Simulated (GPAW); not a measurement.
# Deformation density of YSi₂

YSi₂ in the hexagonal space group P6/mmm; a = 4.072 Å and c = 4.013 Å. Plotted is the PBE density from GPAW (a 450 eV cutoff and 7 × 7 × 6 k-points) minus the superposed densities of free spherical atoms, in a plane that holds the shortest Si–Si distance. The cell and the atoms were relaxed with PBE first. Red marks more electrons than in the free atoms, blue fewer; grey discs hide the 0.65 Å about each nucleus in or near the plane.

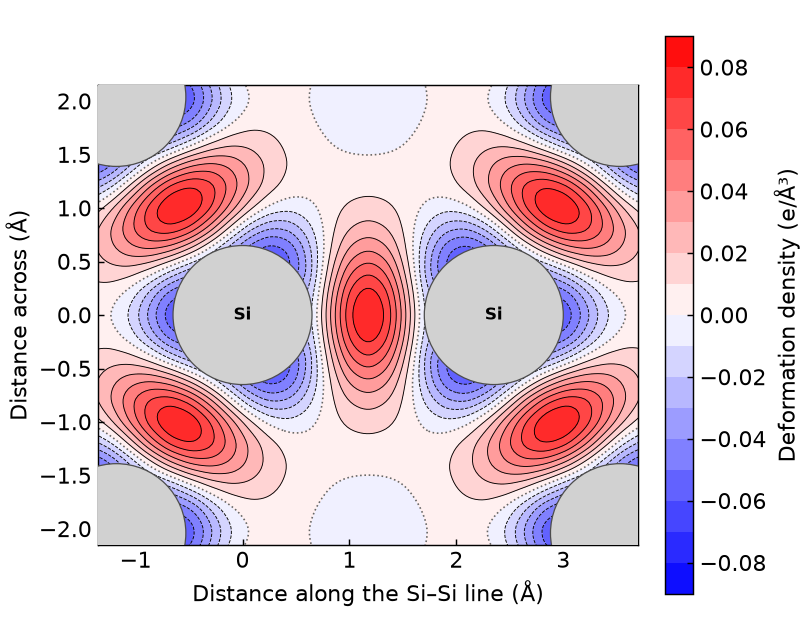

## Questions

1. Does electron density gather or thin out halfway between the two atoms?
2. By how much does the density change from one colour step to the next?

## Answers

1. It gathers: the map stands at 0.087 e/Å³ there.
2. By 0.01 e/Å³.

Such a ridge between two nuclei is what a covalent bond looks like: electrons are shared there. Counted over the region closer to an atom than to any other, the charges are Si −0.12 e and Y +0.24 e (positive where electrons were lost). Charges counted in this way are much smaller than oxidation numbers. In the whole cell, more than half an ångström from the nuclei, the deformation density runs from −0.066 to 0.087 e/Å³. The run says nothing on whether this crystal structure is the stable one.

Values given without a source come from calculations.

Run time: 4.3 s on 4 MPI ranks of Arm Neoverse V2, shared host (GPAW, SCF and density, PBE, YSi2, 3 atoms, k-mesh 6×7×7, cutoff 450 eV).
